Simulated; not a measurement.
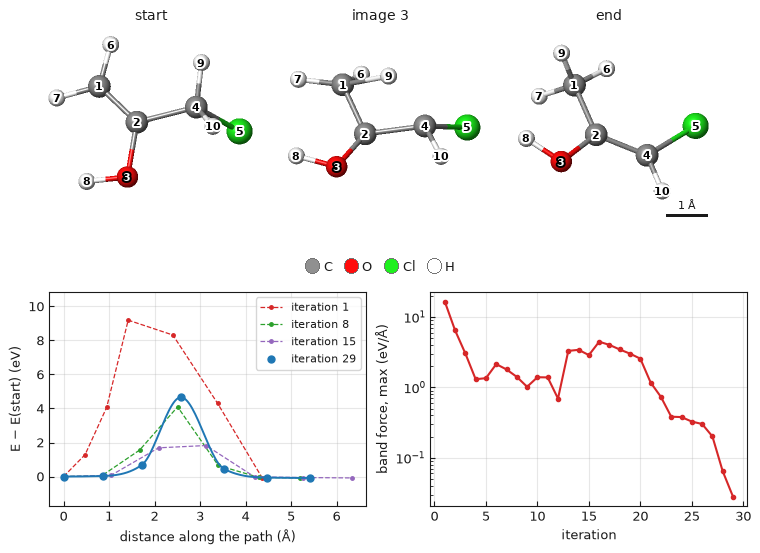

A search for the minimum-energy path of C₃H₅ClO by the nudged elastic band. Images are numbered from 0 (start) to 6 (end). The plot follows the band through its iterations. The picture is a ball-and-stick view, seen at a tilt.

Level of theory: RKS PBE-D4/STO-3G. Set-up: 5 movable images; climbing image; force threshold 0.03 eV/Å; iteration limit 60; starting path through a guess of the saddle point.

> Did the band converge, and can the barrier be trusted?

The result is final at these settings. The band converged in 29 iterations. The largest component of the band force went from 17 to 0.028 eV/Å. The climbing image converged on the top of the path. Its vibrational analysis gives one imaginary mode (3572i cm⁻¹), as a transition state must have. The first iteration put the highest image at 9.19 eV. Forward barrier 4.66 eV, backward barrier 4.74 eV, with image 3 at the top; the reaction energy is −0.08 eV.

Limits of the set-up: STO-3G is a minimal basis, so the numbers are rough.

Wall time of the runs: PBE-D4/STO-3G vibrational analysis, 2.3 min; PBE-D4/STO-3G path search (10 atoms), 5.7 min. They ran on one thread of Intel Xeon Platinum 8259CL (Skylake/Cascade Lake). The times give a sense of scale, and aren't a controlled comparison. The hosts were shared, and the program was a development build.
